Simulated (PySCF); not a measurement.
# C2H7AsBP: NMR shifts at several levels of theory, part 2 of 2

PySCF 2.14.0. Atoms count from 0. The steps go on from the part before.

### 8 NMR shieldings: KT2/pcSseg-1

The job: settings as JSON, then the geometry in Å.

```
{"job": {"kind": "nmr", "xc": "KT2", "basis": "pcSseg-1", "pop": false}, "charge": 0, "multiplicity": 1}
C     -0.910793     2.372666    -0.303971
C     -1.242991     1.344517     0.263692
B     -1.650448     0.061896     0.949052
P     -1.029634    -1.608117     0.339379
As     2.412758    -0.234948     0.027428
H     -0.622799     3.285951    -0.793652
H     -2.271031     0.092502     1.984509
H     -1.122223    -1.482588    -1.071929
H     -2.156044    -2.439120     0.578652
H      1.502181    -0.117999    -1.188783
H      3.603008     0.332009    -0.745570
H      2.798329    -1.667820    -0.322543
```

With the program's defaults for keys left out, this is: GIAO KT2/pcSseg-1 NMR shielding, non-relativistic, gas phase.

The program printed:

```text
coarse grid: 46592 points
cycle   1  E = -2695.7898586835  dE = -6.999e-01  |g| = 5.588e-01  |ddm| = 3.062e+00
cycle   2  E = -2695.7070360698  dE =  8.282e-02  |g| = 6.634e-01  |ddm| = 1.328e+00
cycle   3  E = -2695.7805457312  dE = -7.351e-02  |g| = 4.611e-01  |ddm| = 1.061e+00
cycle   4  E = -2695.8364532459  dE = -5.591e-02  |g| = 1.190e-01  |ddm| = 3.776e-01
cycle   5  E = -2695.8404963419  dE = -4.043e-03  |g| = 3.600e-02  |ddm| = 1.791e-01
cycle   6  E = -2695.8409249235  dE = -4.286e-04  |g| = 1.007e-02  |ddm| = 5.984e-02
cycle   7  E = -2695.8409614479  dE = -3.652e-05  |g| = 2.697e-03  |ddm| = 1.656e-02
cycle   8  E = -2695.8409638149  dE = -2.367e-06  |g| = 6.949e-04  |ddm| = 4.320e-03
final grid: 96232 points
cycle   9  E = -2695.8409867959  dE =  2.517e-07  |g| = 1.091e-03  |ddm| = 2.705e-03
cycle  10  E = -2695.8409855679  dE =  1.228e-06  |g| = 2.210e-03  |ddm| = 4.027e-03
cycle  11  E = -2695.8409871168  dE = -1.549e-06  |g| = 6.381e-04  |ddm| = 2.540e-03
cycle  12  E = -2695.8409872391  dE = -1.224e-07  |g| = 1.175e-04  |ddm| = 6.105e-04
cycle  13  E = -2695.8409872438  dE = -4.642e-09  |g| = 1.395e-05  |ddm| = 1.503e-04
cycle  14  E = -2695.8409872438  dE = -7.367e-11  |g| = 4.138e-06  |ddm| = 2.509e-05
converged SCF energy = -2695.8409872438

GIAO shielding tensors (ppm)
atom      isotropic    diamagn.    paramagn.     s11        s22        s33       span
  0 C       48.489     260.782    -212.293     19.023     34.939     91.507     72.484
  1 C       87.454     256.034    -168.581     -7.881     -3.286    273.528    281.409
  2 B       34.541     198.195    -163.654    -62.282     30.024    135.880    198.163
  3 P      463.153     970.734    -507.581    328.735    491.088    569.636    240.901
  4 As    1900.998    2881.029    -980.031   1818.290   1930.377   1954.327    136.037
  5 H       25.207      33.030      -7.823     23.537     24.338     27.745      4.207
  6 H       23.746      27.226      -3.480     19.313     25.030     26.894      7.581
  7 H       27.576      30.601      -3.026     23.859     26.095     32.772      8.913
  8 H       27.444      28.275      -0.831     23.274     24.875     34.183     10.909
  9 H       28.910      31.377      -2.467     22.724     24.879     39.128     16.404
 10 H       28.805      28.730       0.075     21.828     23.253     41.332     19.504
 11 H       28.908      28.950      -0.042     21.816     24.489     40.420     18.604
```

Run time: 20 s. Hardware: 1 thread of Arm Neoverse V1, shared host; peak memory 0.94 GiB.

In short: δ C0 134.7, C1 95.8, B2 65.4, P3 -137.7, H6 7.43, H5 5.97 ppm.

### 9 Nuclear shieldings: KT3/pcSseg-1

Settings changed since step 8:

```diff
@@ -1,2 +1,2 @@
-{"job": {"kind": "nmr", "xc": "KT2", "basis": "pcSseg-1", "pop": false}, "charge": 0, "multiplicity": 1}
+{"job": {"kind": "nmr", "xc": "KT3", "basis": "pcSseg-1", "pop": false}, "charge": 0, "multiplicity": 1}
 C     -0.910793     2.372666    -0.303971
```

Level: GIAO KT3/pcSseg-1 NMR shielding, non-relativistic, gas phase.

The program printed:

```text
coarse grid: 46592 points
cycle   1  E = -2694.8318377335  dE = -7.153e-01  |g| = 5.483e-01  |ddm| = 3.105e+00
cycle   2  E = -2694.7517996905  dE =  8.004e-02  |g| = 6.516e-01  |ddm| = 1.373e+00
cycle   3  E = -2694.8272358642  dE = -7.544e-02  |g| = 4.495e-01  |ddm| = 1.077e+00
cycle   4  E = -2694.8793742326  dE = -5.214e-02  |g| = 1.241e-01  |ddm| = 3.674e-01
cycle   5  E = -2694.8838241877  dE = -4.450e-03  |g| = 3.363e-02  |ddm| = 1.773e-01
cycle   6  E = -2694.8842023724  dE = -3.782e-04  |g| = 9.435e-03  |ddm| = 5.672e-02
cycle   7  E = -2694.8842344605  dE = -3.209e-05  |g| = 2.670e-03  |ddm| = 1.573e-02
cycle   8  E = -2694.8842368335  dE = -2.373e-06  |g| = 6.579e-04  |ddm| = 4.251e-03
final grid: 96232 points
cycle   9  E = -2694.8842549828  dE =  1.925e-07  |g| = 9.853e-04  |ddm| = 2.683e-03
cycle  10  E = -2694.8842540555  dE =  9.273e-07  |g| = 1.925e-03  |ddm| = 3.706e-03
cycle  11  E = -2694.8842552522  dE = -1.197e-06  |g| = 5.851e-04  |ddm| = 2.297e-03
cycle  12  E = -2694.8842553532  dE = -1.010e-07  |g| = 1.093e-04  |ddm| = 5.480e-04
cycle  13  E = -2694.8842553574  dE = -4.117e-09  |g| = 1.100e-05  |ddm| = 1.398e-04
cycle  14  E = -2694.8842553574  dE = -2.728e-11  |g| = 3.588e-06  |ddm| = 1.975e-05
converged SCF energy = -2694.8842553574

GIAO shielding tensors (ppm)
atom      isotropic    diamagn.    paramagn.     s11        s22        s33       span
  0 C       52.571     259.488    -206.917     21.326     36.980     99.408     78.082
  1 C       89.658     256.352    -166.694     -4.720     -0.655    274.349    279.069
  2 B       36.904     197.881    -160.978    -56.988     32.680    135.019    192.007
  3 P      462.680     970.371    -507.691    342.174    485.771    560.096    217.922
  4 As    1859.878    2880.991   -1021.113   1787.279   1884.733   1907.623    120.344
  5 H       25.549      33.813      -8.263     23.788     24.602     28.258      4.470
  6 H       24.036      27.180      -3.143     19.611     25.364     27.134      7.523
  7 H       27.853      30.861      -3.008     24.138     26.510     32.911      8.773
  8 H       27.765      28.471      -0.706     23.617     25.343     34.335     10.719
  9 H       29.105      31.659      -2.554     23.018     25.169     39.128     16.110
 10 H       29.045      29.030       0.016     22.186     23.667     41.283     19.097
 11 H       29.122      29.269      -0.147     22.146     24.852     40.368     18.222
```

It took 20 s on 1 thread of Arm Neoverse V1, shared host; peak memory 0.94 GiB.

Key values: δ C0 129.7, C1 92.6, B2 63.6, P3 -130.3, H6 7.28, H5 5.77 ppm.

### 10 Nuclear shieldings: B97-D/pcSseg-1

Settings changed since step 9:

```diff
@@ -1,2 +1,2 @@
-{"job": {"kind": "nmr", "xc": "KT3", "basis": "pcSseg-1", "pop": false}, "charge": 0, "multiplicity": 1}
+{"job": {"kind": "nmr", "xc": "B97-D", "basis": "pcSseg-1", "pop": false}, "charge": 0, "multiplicity": 1}
 C     -0.910793     2.372666    -0.303971
```

With the program's defaults for keys left out, this is: GIAO B97-D/pcSseg-1 NMR shielding, non-relativistic, gas phase.

The program printed:

```text
coarse grid: 46592 points
cycle   1  E = -2683.1686170784  dE = -7.375e-01  |g| = 6.886e-01  |ddm| = 3.095e+00
cycle   2  E = -2683.0924949331  dE =  7.612e-02  |g| = 7.156e-01  |ddm| = 1.251e+00
cycle   3  E = -2683.1477802259  dE = -5.529e-02  |g| = 5.265e-01  |ddm| = 1.086e+00
cycle   4  E = -2683.2195891190  dE = -7.181e-02  |g| = 1.334e-01  |ddm| = 4.133e-01
cycle   5  E = -2683.2241749181  dE = -4.586e-03  |g| = 4.163e-02  |ddm| = 1.821e-01
cycle   6  E = -2683.2247544602  dE = -5.795e-04  |g| = 1.036e-02  |ddm| = 6.528e-02
cycle   7  E = -2683.2247899944  dE = -3.553e-05  |g| = 3.012e-03  |ddm| = 1.710e-02
cycle   8  E = -2683.2247930146  dE = -3.020e-06  |g| = 7.447e-04  |ddm| = 4.582e-03
final grid: 96232 points
cycle   9  E = -2683.2247301077  dE =  2.281e-07  |g| = 1.192e-03  |ddm| = 3.299e-03
cycle  10  E = -2683.2247286127  dE =  1.495e-06  |g| = 2.448e-03  |ddm| = 4.336e-03
cycle  11  E = -2683.2247304694  dE = -1.857e-06  |g| = 7.133e-04  |ddm| = 2.760e-03
cycle  12  E = -2683.2247306175  dE = -1.481e-07  |g| = 1.137e-04  |ddm| = 6.357e-04
cycle  13  E = -2683.2247306218  dE = -4.346e-09  |g| = 1.190e-05  |ddm| = 1.483e-04
cycle  14  E = -2683.2247306218  dE = -4.275e-11  |g| = 4.517e-06  |ddm| = 2.144e-05
converged SCF energy = -2683.2247306218

GIAO shielding tensors (ppm)
atom      isotropic    diamagn.    paramagn.     s11        s22        s33       span
  0 C       44.428     260.646    -216.218      9.224     26.817     97.243     88.019
  1 C       82.406     255.615    -173.209    -15.371    -12.379    274.969    290.340
  2 B       31.706     196.860    -165.154    -63.749     26.118    132.749    196.497
  3 P      438.445     969.426    -530.980    313.656    462.059    539.621    225.965
  4 As    1811.976    2878.707   -1066.731   1734.007   1838.399   1863.522    129.514
  5 H       25.858      33.165      -7.307     24.165     24.948     28.461      4.296
  6 H       24.053      27.646      -3.593     19.455     25.571     27.133      7.679
  7 H       27.920      30.902      -2.982     24.206     26.671     32.883      8.678
  8 H       27.817      28.482      -0.665     23.676     25.431     34.346     10.670
  9 H       29.024      31.558      -2.534     22.943     25.111     39.018     16.074
 10 H       28.957      28.877       0.080     22.104     23.581     41.187     19.084
 11 H       29.036      29.109      -0.073     22.069     24.787     40.252     18.183
```

Run time: 20 s. Hardware: 1 thread of Arm Neoverse V1, shared host; peak memory 0.94 GiB.

Key values: δ C0 134.7, C1 96.8, B2 66.5, P3 -130.6, H6 7.36, H5 5.55 ppm.

### 11 NMR shieldings: B3LYP/pcSseg-1

Settings changed since step 10:

```diff
@@ -1,2 +1,2 @@
-{"job": {"kind": "nmr", "xc": "B97-D", "basis": "pcSseg-1", "pop": false}, "charge": 0, "multiplicity": 1}
+{"job": {"kind": "nmr", "xc": "B3LYP", "basis": "pcSseg-1", "pop": false}, "charge": 0, "multiplicity": 1}
 C     -0.910793     2.372666    -0.303971
```

Method: GIAO B3LYP/pcSseg-1 NMR shielding, non-relativistic, gas phase.

The program printed:

```text
coarse grid: 46592 points
cycle   1  E = -2682.1835867274  dE = -7.440e-01  |g| = 7.765e-01  |ddm| = 3.056e+00
cycle   2  E = -2682.1632318471  dE =  2.035e-02  |g| = 6.602e-01  |ddm| = 9.398e-01
cycle   3  E = -2682.2059746250  dE = -4.274e-02  |g| = 3.072e-01  |ddm| = 6.608e-01
cycle   4  E = -2682.2286652072  dE = -2.269e-02  |g| = 8.990e-02  |ddm| = 2.408e-01
cycle   5  E = -2682.2304818576  dE = -1.817e-03  |g| = 1.470e-02  |ddm| = 8.360e-02
cycle   6  E = -2682.2305539318  dE = -7.207e-05  |g| = 3.076e-03  |ddm| = 2.319e-02
cycle   7  E = -2682.2305564752  dE = -2.543e-06  |g| = 7.279e-04  |ddm| = 4.722e-03
final grid: 96232 points
cycle   8  E = -2682.2305511234  dE =  1.176e-07  |g| = 1.020e-03  |ddm| = 2.504e-03
cycle   9  E = -2682.2305504781  dE =  6.453e-07  |g| = 1.850e-03  |ddm| = 2.933e-03
cycle  10  E = -2682.2305513679  dE = -8.897e-07  |g| = 4.673e-04  |ddm| = 1.709e-03
cycle  11  E = -2682.2305514236  dE = -5.575e-08  |g| = 2.512e-05  |ddm| = 3.692e-04
cycle  12  E = -2682.2305514238  dE = -2.028e-10  |g| = 7.870e-06  |ddm| = 4.891e-05
converged SCF energy = -2682.2305514238

GIAO shielding tensors (ppm)
atom      isotropic    diamagn.    paramagn.     s11        s22        s33       span
  0 C       35.947     261.950    -226.004     -0.615     18.483     89.971     90.586
  1 C       82.659     256.331    -173.671    -23.955    -21.815    293.748    317.703
  2 B       22.690     196.183    -173.493    -82.071     17.231    132.910    214.981
  3 P      435.950     968.550    -532.600    305.873    460.032    541.944    236.072
  4 As    1840.133    2876.327   -1036.194   1765.214   1864.327   1890.856    125.642
  5 H       25.785      32.690      -6.904     24.122     24.904     28.330      4.209
  6 H       23.920      27.598      -3.678     19.055     25.504     27.201      8.146
  7 H       27.987      30.872      -2.884     24.211     26.766     32.985      8.773
  8 H       27.883      28.530      -0.648     23.674     25.423     34.551     10.877
  9 H       29.036      31.556      -2.521     22.870     25.002     39.235     16.364
 10 H       28.977      28.931       0.046     22.035     23.491     41.404     19.369
 11 H       29.026      29.118      -0.092     21.961     24.669     40.449     18.487
```

Run time: 14 s. Hardware: 1 thread of Arm Neoverse V1, shared host; peak memory 0.83 GiB.

This run: δ C0 143.3, C1 96.6, B2 75.1, P3 -138.5, H6 7.46, H5 5.60 ppm.

### 12 Side by side: NMR shifts

Shifts (ppm) of some atoms, chosen among heavy atoms and hydrogens apart, with basis size and wall time:

| run | C0 | C1 | H8 | H7 | B2 | P3 | As4 | functions | time |
| --- | --- | --- | --- | --- | --- | --- | --- | --- | --- |
| HF/pcSseg-1 | 153.6 | 75.7 | 3.18 | 3.07 | 75.5 | -149.8 | 24 | 151 | 8.6 s |
| LDA/pcSseg-1 | 153.7 | 110.6 | 4.09 | 3.93 | 77.3 | -138.9 | 24 | 151 | 17 s |
| PBE/pcSseg-1 | 143.7 | 103.1 | 3.81 | 3.69 | 71.3 | -135.1 | 22 | 151 | 20 s |
| BLYP/pcSseg-1 | 140.7 | 101.5 | 3.59 | 3.49 | 72.3 | -129.8 | 24 | 151 | 20 s |
| BP86/pcSseg-1 | 143.2 | 102.4 | 3.78 | 3.66 | 70.7 | -135.5 | 22 | 151 | 20 s |
| OPBE/pcSseg-1 | 137.6 | 98.3 | 3.84 | 3.74 | 65.4 | -132.6 | 20 | 151 | 20 s |
| KT2/pcSseg-1 | 134.7 | 95.8 | 3.73 | 3.60 | 65.4 | -137.7 | 19 | 151 | 20 s |
| KT3/pcSseg-1 | 129.7 | 92.6 | 3.56 | 3.47 | 63.6 | -130.3 | 20 | 151 | 20 s |
| B97-D/pcSseg-1 | 134.7 | 96.8 | 3.59 | 3.49 | 66.5 | -130.6 | 21 | 151 | 20 s |
| B3LYP/pcSseg-1 | 143.3 | 96.6 | 3.50 | 3.40 | 75.1 | -138.5 | 24 | 151 | 14 s |

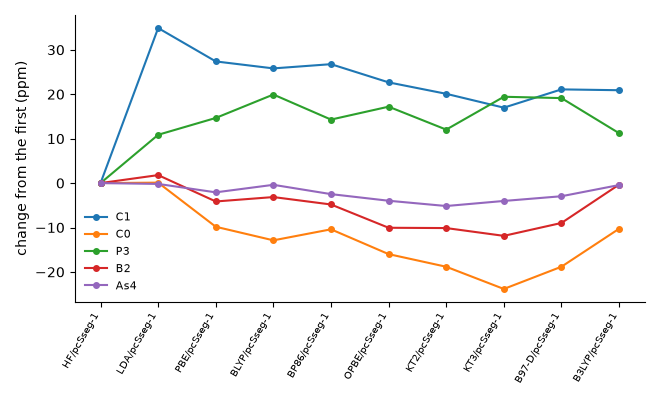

How five of the tabulated atoms move from run to run.

### 13 What came out

This closing draws on all 2 parts.

| quantity | value |
| --- | --- |
| 13C shifts against TMS (HF/pcSseg-1) | 153.6, 75.7 ppm |
| 1H shifts against TMS (HF/pcSseg-1) | 7.21, 6.30, 3.18, 3.07, 2.64, 2.57, 2.54 ppm |
| 11B shifts against BF3·OEt2 (HF/pcSseg-1) | 75.5 ppm |
| 31P shifts against H3PO4 (HF/pcSseg-1) | -149.8 ppm |
| 75As shifts against AsH3 (HF/pcSseg-1) | 24 ppm |
| range of the shift of C1 | 75.7 to 110.6 ppm |

In words: Single values in the summary come from the first run of each kind that ended normally (HF/pcSseg-1), which need not be the best level. The structure rearranged or came apart on optimisation; the results belong to the end geometry, not to the formula as drawn. Shifts at one fixed geometry are not the observed spectrum, which averages over the motion. At HF/pcSseg-1: The largest span, 367 ppm, is at C1, where the paramagnetic term is -142 ppm. Across the 10 runs the shift of C1 moves most, between 75.7 (HF/pcSseg-1) and 110.6 ppm (LDA/pcSseg-1). Spin-orbit coupling is left out, which matters for shieldings and couplings at and beside the heavy atoms.
